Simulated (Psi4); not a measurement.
# SiNH3Cl (SMILES [NH][SiH2]Cl): U-r2SCAN/6-311+G(d,p)

Aim: the vertical ionisation energy of SiNH3Cl at U-r2SCAN/6-311+G**, from 2 runs. 

The calculation is run with Psi4 1.11.

1 further run of the same task is left out (set aside as unsound or not needed).

## Step 1: The system as given

SiNH3Cl has 6 atoms, charge 0, and is taken as a doublet. As SMILES, `[NH][SiH2]Cl`. Geometry: relaxed at PBE0-D4/def2-TZVP. This is one conformer, not always the lowest.

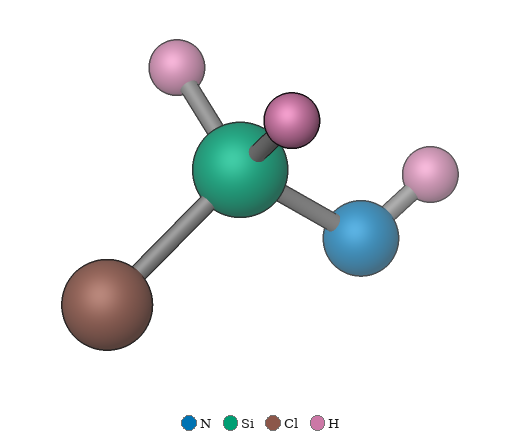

The structure, seen from a chosen angle (nitrogen blue, silicon teal, chlorine brown, hydrogen pink).

## Step 2: Energy and gradient at U-r2SCAN/6-311+G(d,p)

Input file job.in:

```
memory 1600 mb

molecule mol {
  0 2
  N     -1.120700    -0.619300    -0.515800
  Si     0.327700     0.083100     0.143100
  Cl     1.532200    -1.405400     0.854900
  H     -1.761400     0.086800    -0.887700
  H      1.072900     0.808700    -0.916500
  H     -0.008600     0.982100     1.275900
  symmetry c1
}

set {
  basis 6-311+G**
  reference uks
  puream true
  e_convergence 1e-09
  d_convergence 1e-08
  scf_type pk
  dft_radial_points 99
  dft_spherical_points 590
  maxiter 200
}

e_tot, wfn = gradient('r2scan', return_wfn=True)
oeprop(wfn, 'QUADRUPOLE', 'LOWDIN_CHARGES', 'MAYER_INDICES')
print_variables()
```

Started as:

```
$ psi4 -i job.in -o job.out -n 1
```

job.out:

```text
Psi4 1.11 release

gradient() will perform analytic gradient computation.

   => Loading Basis Set <=

    Name: 6-311+G**
    Role: ORBITAL
    Keyword: BASIS

         ---------------------------------------------------------
                                   SCF
                              UKS Reference
                        1 Threads,   1525 MiB Core
         ---------------------------------------------------------

  ==> Geometry <==

    Molecular point group: c1
    Full point group: C1

    Geometry (in Angstrom), charge = 0, multiplicity = 2:

       Center              X                  Y                   Z               Mass
    ------------   -----------------  -----------------  -----------------  -----------------
         N           -1.700294417382     0.050933761379    -0.842702459374    14.003074004430
         SI          -0.251894417382     0.753333761379    -0.183802459374    27.976926534650
         CL           0.952605582618    -0.735166238621     0.527997540626    34.968852682000
         H           -2.340994417382     0.757033761379    -1.214602459374     1.007825032230
         H            0.493305582618     1.478933761379    -1.243402459374     1.007825032230
         H           -0.588194417382     1.652333761379     0.948997540626     1.007825032230

  Running in c1 symmetry.

  Rotational constants: A =      0.67067  B =      0.13712  C =      0.11870 [cm^-1]
  Rotational constants: A =  20106.32232  B =   4110.89316  C =   3558.54230 [MHz]
  Nuclear repulsion =  140.520318011058436

  Charge       = 0
  Multiplicity = 2
  Electrons    = 41
  Nalpha       = 21
  Nbeta        = 20

  ==> Algorithm <==

  SCF Algorithm Type is PK.
  DIIS enabled.
  MOM disabled.
  Fractional occupation disabled.
  Guess Type is SAD.
  Energy threshold   = 1.00e-09
  Density threshold  = 1.00e-08
  Integral threshold = 1.00e-12

  ==> Primary Basis <==

  Basis Set: 6-311+G**
    Blend: 6-311+G**
    Number of shells: 50
    Number of basis functions: 100
    Number of Cartesian functions: 103
    Spherical Harmonics?: true
    Max angular momentum: 2

  ==> DFT Potential <==

   => LibXC <=

    Version 7.1.2

   => Composite Functional: R2SCAN <=

    r2SCAN Meta-GGA XC Functional  (0.1021/acs.jpclett.0c02405)

    Deriv               =              1
    GGA                 =           TRUE
    Meta                =           TRUE

    Exchange Hybrid     =          FALSE
    MP2 Hybrid          =          FALSE

   => Exchange Functionals <=

    1.0000   XC_MGGA_X_R2SCAN

   => Correlation Functionals <=

    1.0000   XC_MGGA_C_R2SCAN

   => LibXC Density Thresholds  <==

    XC_MGGA_C_R2SCAN:  1.00E-15
    XC_MGGA_X_R2SCAN:  1.00E-11

   => Molecular Quadrature <=

    Radial Scheme          =       TREUTLER
    Pruning Scheme         =           NONE
    Nuclear Scheme         =       TREUTLER

    Blocking Scheme        =         OCTREE
    BS radius alpha        =              1
    Pruning alpha          =              1
    Radial Points          =             99
    Spherical Points       =            590
    Total Points           =         337907
    Total Blocks           =           2499
    Max Points             =            256
    Max Functions          =             97
    Weights Tolerance      =       1.00E-15

  ==> Integral Setup <==

  Using in-core PK algorithm.
   Calculation information:
      Number of atoms:                   6
      Number of AO shells:              50
      Number of primitives:             88
      Number of atomic orbitals:       103
      Number of basis functions:       100

      Integral cutoff                 1.00e-12
      Number of threads:                 1

  Performing in-core PK
  Using 25507550 doubles for integral storage.
  We computed 705926 shell quartets total.
  Whereas there are 813450 unique shell quartets.

  ==> DiskJK: Disk-Based J/K Matrices <==

    J tasked:                  Yes
    K tasked:                   No
    wK tasked:                  No
    Memory [MiB]:              762
    Schwarz Cutoff:          1E-12

  Cached 20.0% of DFT collocation blocks in 0.362 [GiB].

  Minimum eigenvalue in the overlap matrix is 2.0691292851E-03.
  Reciprocal condition number of the overlap matrix is 2.9498749630E-04.
    Using symmetric orthogonalization.

  ==> Pre-Iterations <==

  SCF Guess: Superposition of Atomic Densities via on-the-fly atomic UHF (no occupation information).

   -------------------------
    Irrep   Nso     Nmo
   -------------------------
     A        100     100
   -------------------------
    Total     100     100
   -------------------------

  ==> Iterations <==

                        Total Energy        Delta E     RMS |[F,P]|

   @UKS iter SAD:  -805.77392511048879   -8.05774e+02   0.00000e+00
   @UKS iter   1:  -805.42973975584925    3.44185e-01   1.11343e-02 ADIIS/DIIS
   @UKS iter   2:  -800.00195578539615    5.42778e+00   2.18613e-02 ADIIS/DIIS
   @UKS iter   3:  -806.13539314025695   -6.13344e+00   2.70357e-03 ADIIS/DIIS
   @UKS iter   4:  -806.15861683561172   -2.32237e-02   2.00350e-03 ADIIS/DIIS
   @UKS iter   5:  -806.18108844097492   -2.24716e-02   7.31397e-04 ADIIS/DIIS
   @UKS iter   6:  -806.18393844584841   -2.85000e-03   4.36016e-04 ADIIS/DIIS
   @UKS iter   7:  -806.18501404948552   -1.07560e-03   5.02261e-05 DIIS
   @UKS iter   8:  -806.18502844353623   -1.43941e-05   1.58324e-05 DIIS
   @UKS iter   9:  -806.18503009071037   -1.64717e-06   6.07345e-06 DIIS
   @UKS iter  10:  -806.18503039553968   -3.04829e-07   2.39444e-06 DIIS
   @UKS iter  11:  -806.18503043500380   -3.94641e-08   7.19263e-07 DIIS
   @UKS iter  12:  -806.18503043845601   -3.45221e-09   1.16107e-07 DIIS
   @UKS iter  13:  -806.18503043858584   -1.29830e-10   3.07680e-08 DIIS
   @UKS iter  14:  -806.18503043859346   -7.61702e-12   1.05125e-08 DIIS
   @UKS iter  15:  -806.18503043859312    3.41061e-13   2.91073e-09 DIIS
  Energy and wave function converged.
[... 8 lines left out ...]
   @Spin Contamination Metric:   5.353876325E-03
   @S^2 Expected:                7.500000000E-01
   @S^2 Observed:                7.553538763E-01
   @S   Expected:                5.000000000E-01
   @S   Observed:                5.000000000E-01
[... 41 lines left out ...]
    Final Occupation by Irrep:
[... 6 lines left out ...]
  @UKS Final Energy:  -806.18503043859312
[... 3 lines left out ...]
    Nuclear Repulsion Energy =            140.5203180110584356
    One-Electron Energy =               -1392.3193595890547840
    Two-Electron Energy =                 502.7422249017487275
    DFT Exchange-Correlation Energy =     -57.1282137623454318
    Empirical Dispersion Energy =           0.0000000000000000
    VV10 Nonlocal Energy =                  0.0000000000000000
    Total Energy =                       -806.1850304385931167
[... 23 lines left out ...]
 Dipole X            :          2.8164248           -3.1561660           -0.3397412
 Dipole Y            :         -3.2848835            4.3344350            1.0495515
 Dipole Z            :          1.6489931           -1.8995543           -0.2505611
[... 92 lines left out ...]
    Weights Tolerance      =       1.00E-15
[... 11 lines left out ...]
	total time  =          5 seconds =       0.08 minutes

Properties will be evaluated at   0.000000,   0.000000,   0.000000 [a0]
OEProp: No title given, name of density matrix used for the following properties is 'SCF alpha density'

 Multipole Moments:

 ------------------------------------------------------------------------------------
     Multipole            Electronic (a.u.)      Nuclear  (a.u.)        Total (a.u.)
 ------------------------------------------------------------------------------------

 L = 1.  Multiply by 2.5417464519 to convert [e a0] to [Debye]
 Dipole X            :          2.8164248           -3.1561660           -0.3397412
 Dipole Y            :         -3.2848835            4.3344350            1.0495515
 Dipole Z            :          1.6489931           -1.8995543           -0.2505611
 Magnitude           :                                                    1.1312662

 L = 2.  Multiply by 1.3450342976 to convert [e a0^2] to [Debye ang]
 Quadrupole XX       :       -176.4286911          152.2047559          -24.2239352
 Quadrupole XY       :         58.8365183          -61.3612591           -2.5247408
 Quadrupole XZ       :        -74.3106879           74.6367992            0.3261113
[... 5 lines of this table left out ...]
 Traceless ZZ        :         44.1371610          -44.1064038            0.0307571

 ------------------------------------------------------------------------------------
  Lowdin Charges: (a.u.)
   Center  Symbol    Alpha    Beta     Spin     Total
       1     N     4.15017  3.21655  0.93362 -0.36672
       2    SI     6.69137  6.70796 -0.01659  0.60068
       3    CL     8.57783  8.58417 -0.00634 -0.16200
       4     H     0.46427  0.46283  0.00144  0.07290
       5     H     0.55818  0.51425  0.04394 -0.07243
       6     H     0.55818  0.51424  0.04394 -0.07243

  Total alpha = 21.00000, Total beta = 20.00000, Total charge =  0.00000

  Mayer Bond Indices:

  Total Bond Index:
  Irrep: 1 Size: 6 x 6

                 1                   2                   3                   4                   5

    1     0.00000000000000     0.95458610145603    -0.06071561063497     0.89527323060820     0.00948608781729
    2     0.95458610145603     0.00000000000000     1.08205616118838     0.03954721224603     0.93209797171774
    3    -0.06071561063497     1.08205616118838     0.00000000000000     0.01252032133290    -0.00427164673761
    4     0.89527323060820     0.03954721224603     0.01252032133290     0.00000000000000     0.00064614173834
    5     0.00948608781729     0.93209797171774    -0.00427164673761     0.00064614173834     0.00000000000000
    6     0.00948691740231     0.93208903193295    -0.00426712129334     0.00064598508379    -0.00185113052241

                 6

    1     0.00948691740231
    2     0.93208903193295
    3    -0.00426712129334
    4     0.00064598508379
    5    -0.00185113052241
    6     0.00000000000000

  Alpha Contribution:
  Irrep: 1 Size: 6 x 6

                 1                   2                   3                   4                   5

    1     0.00000000000000     0.47810466809139    -0.03275168923787     0.43860948430212    -0.00512605384642
    2     0.47810466809139     0.00000000000000     0.55193414839942     0.01936747415360     0.46256646434632
    3    -0.03275168923787     0.55193414839942     0.00000000000000     0.00645911133687    -0.00157513899887
    4     0.43860948430212     0.01936747415360     0.00645911133687     0.00000000000000     0.00027481659397
    5    -0.00512605384642     0.46256646434632    -0.00157513899887     0.00027481659397     0.00000000000000
    6    -0.00512603070807     0.46256389390241    -0.00157402626317     0.00027479524485     0.00157792411133

                 6

    1    -0.00512603070807
    2     0.46256389390241
    3    -0.00157402626317
    4     0.00027479524485
    5     0.00157792411133
    6     0.00000000000000

  Beta Contribution:
  Irrep: 1 Size: 6 x 6

                 1                   2                   3                   4                   5

    1     0.00000000000000     0.47648143336464    -0.02796392139710     0.45666374630608     0.01461214166371
    2     0.47648143336464     0.00000000000000     0.53012201278895     0.02017973809244     0.46953150737142
    3    -0.02796392139710     0.53012201278895     0.00000000000000     0.00606120999603    -0.00269650773874
    4     0.45666374630608     0.02017973809244     0.00606120999603     0.00000000000000     0.00037132514437
    5     0.01461214166371     0.46953150737142    -0.00269650773874     0.00037132514437     0.00000000000000
    6     0.01461294811038     0.46952513803054    -0.00269309503017     0.00037118983895    -0.00342905463374

                 6

    1     0.01461294811038
    2     0.46952513803054
    3    -0.00269309503017
    4     0.00037118983895
    5    -0.00342905463374
    6     0.00000000000000

  Atomic Valences:

 #  #
 Irrep: 1
      1:    1.808116726648868
      2:    3.940376478541137
      3:    1.025322103855350
      4:    0.948632891009264
      5:    0.936107424013359
      6:    0.936103682603308

  Variable Map:
  ----------------------------------------------------------------------------
  "CURRENT ENERGY"              =>    -806.185030438593
  "CURRENT REFERENCE ENERGY"    =>    -806.185030438593
  "DD SOLVATION ENERGY"         =>       0.000000000000
  "DFT FUNCTIONAL TOTAL ENERGY" =>    -806.185030438593
  "DFT TOTAL ENERGY"            =>    -806.185030438593
  "DFT VV10 ENERGY"             =>       0.000000000000
  "DFT XC ENERGY"               =>     -57.128213762345
  "GRID ELECTRONS ALPHA"        =>      20.999999934974
  "GRID ELECTRONS BETA"         =>      19.999999565412
  "GRID ELECTRONS TOTAL"        =>      40.999999500386
  "NUCLEAR REPULSION ENERGY"    =>     140.520318011058
  "ONE-ELECTRON ENERGY"         =>   -1392.319359589055
  "PCM POLARIZATION ENERGY"     =>       0.000000000000
  "PE ENERGY"                   =>       0.000000000000
  "SCF ITERATION ENERGY"        =>    -806.185030438593
  "SCF ITERATIONS"              =>      15.000000000000
  "SCF TOTAL ENERGY"            =>    -806.185030438593
  "TWO-ELECTRON ENERGY"         =>     502.742224901749
  "XC GRID RADIAL POINTS"       =>      99.000000000000
  "XC GRID SPHERICAL POINTS"    =>     590.000000000000
  "XC GRID TOTAL POINTS"        =>  337907.000000000000

  Array Variable Map:
  ----------------------------------------------------------------------------
  "CURRENT DIPOLE"              =>      -0.339741199079 ... -0.250561145313 1 by 3
  "CURRENT GRADIENT"            =>       0.001333685958 ... -0.000686894515 6 by 3
  "DFT TOTAL GRADIENT"          =>       0.001333685958 ... -0.000686894515 6 by 3
  "DIPOLE"                      =>      -0.339741199079 ... -0.250561145313 1 by 3
  "QUADRUPOLE"                  =>     -24.223935172595 ... -24.219638618139 1 by 6
  "SCF DIPOLE"                  =>      -0.339741199079 ... -0.250561145313 1 by 3
  "SCF TOTAL ENERGIES"          =>    -805.773925110489 ... -806.185030438593 1 by 16
  "SCF TOTAL GRADIENT"          =>       0.001333685958 ... -0.000686894515 6 by 3

    Psi4 run time: 0:00:40.93
```

Run time: 42 s. Hardware: 1 thread of Intel Xeon 6975P-C (Granite Rapids), shared host; peak memory 0.79 GiB.

(Continued in part 2 of 2.)
